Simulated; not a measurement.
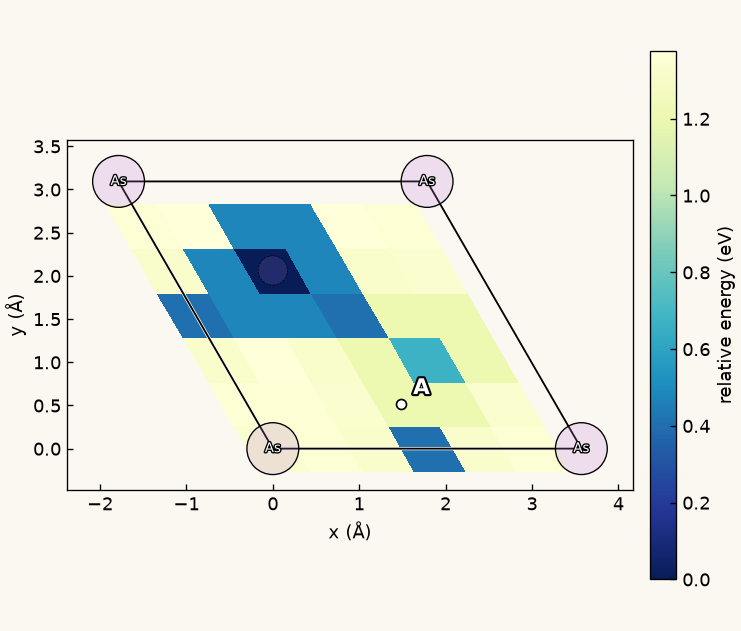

C on a two-dimensional sheet of As of the honeycomb type (2 atoms of substrate and one adsorbate in a 1 × 1 cell). C is moved over the surface cell; relaxed at each place: the height of the adsorbate's atoms; substrate rigid; the origin of the map has the adsorbate above As1. Places are given modulo a cell vector. The map is drawn in real space over the plane of the surface. The grid has 6 × 6 points; 10 points were computed and 26 follow by symmetry. All energies are given in eV relative to the lowest grid point. Energies and slopes of some neighbouring points disagree (a jump in structure or state, or too coarse a mesh). At some places the adsorbate sinks to or below the level of the top layer. The magnetic moment jumps between some neighbouring points. With one adsorbate in each 1 × 1 cell, its nearest image is 3.6 Å away, so neighbouring adsorbates interact. All numbers below come from DFT PBE+D3(BJ), scalar-relativistic, plane waves, PAW. Settings: cutoff 420 eV, k-mesh 9×9×1, gaussian smearing 0.05 eV, spin-polarised.

Drawn: one coloured cell a grid point, labelled circles for the atoms of the top layer and small ones for the second layer, the outline of one cell of the plane, the point A.

**Which way does the force act at A, and how strong is it?**

A, at (3/6, 1/6) of the cell vectors, is not a stationary point. The computed force is 0.67 eV/Å in the plane, pointing right in the picture (components 0.66 and 0.14 eV/Å).

Timing: the run behind this (3 atoms in its input) took 15 min on one thread of Arm Neoverse V2. Launch command: `dft run input.yaml --threads 1 --pin off --max-ram 3072MiB --backend cpu --events-out ev --progress --plain --runs-dir out`. The host was shared with other jobs. The program was a development build.
